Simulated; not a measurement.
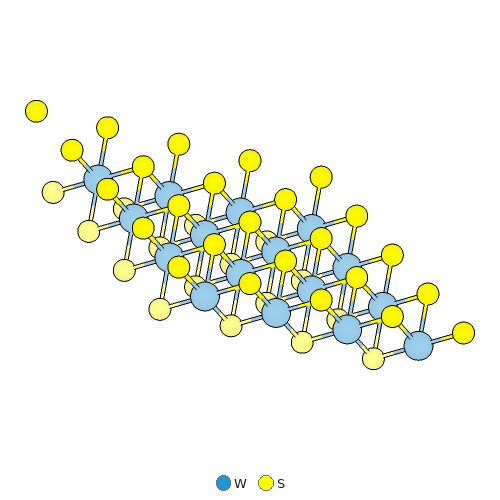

The system is Cu on a two-dimensional sheet of WS₂ of the 1T type (12 atoms of substrate and one adsorbate in a 2 × 2 cell); the picture shows it without the atoms that are moved over the map. 
- Cu is moved over the surface cell at a fixed height above a rigid substrate; the origin of the map has the adsorbate above S5; the height is held at 2.80 Å.
- Places are given modulo a cell vector. The map is drawn in real space over the plane of the surface.
- The grid has 6 × 6 points; 10 points were computed and 26 follow by symmetry.
- Places are given in fractions of the 1 × 1 surface cell.
- Energies are in meV, from the lowest grid point.
- At a fixed height the lowest place need not be the adsorption site.
- Method: DFT PBE+D3(BJ), scalar-relativistic, plane waves, PAW. Settings: cutoff 420 eV, k-mesh 6×6×1, gaussian smearing 0.1 eV, spin-polarised.

Range: position of Cu13 along the first surface vector from 0.000 to 0.833; position of Cu13 along the second surface vector from 0.000 to 0.833.

**What landscape does the calculation give?**

The lowest grid point is at the top site over a surface S atom, (0/6, 0/6) of the cell vectors. The highest grid point, a threefold hollow over a second-layer W atom, (4/6, 2/6) of the cell vectors, lies 112 meV above the lowest. On the interpolated surface the easiest way out of the lowest well to its copy in the next cell or period passes a barrier of about 66 meV. At the lowest point the adsorbate has 1 S at 2.80 Å as nearest neighbours, at the highest 3 S at 3.34 Å.

```csv
"second ↓, first →",0/6,1/6,2/6,3/6,4/6,5/6
5/6,17,37,62,62,37,17
4/6,55,62,66,62,55,52
3/6,77,62,62,77,92,92
2/6,55,37,55,92,112,92
1/6,17,17,52,92,92,52
0/6,0,17,55,77,55,17
```

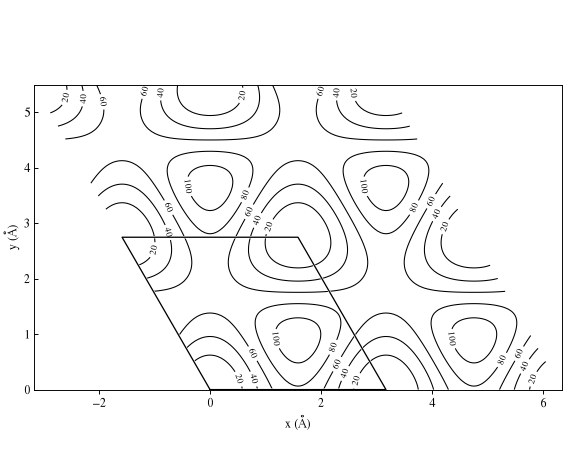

In the figure: contour lines labelled in meV, the outline of one cell of the 2 × 2 shown. Between grid points the surface is interpolated.

Each point was launched as `dft run input.yaml --threads 2 --pin off --max-ram 6144MiB --backend cpu --events-out ev --progress --plain --runs-dir out`. Time for the 10 points that were run: 20 min on 2 threads of Intel(R) Xeon(R) Platinum 8259CL CPU @ 2.50GHz (Skylake/Cascade Lake), with other jobs on the host.

PAW datasets: the set soft_1.
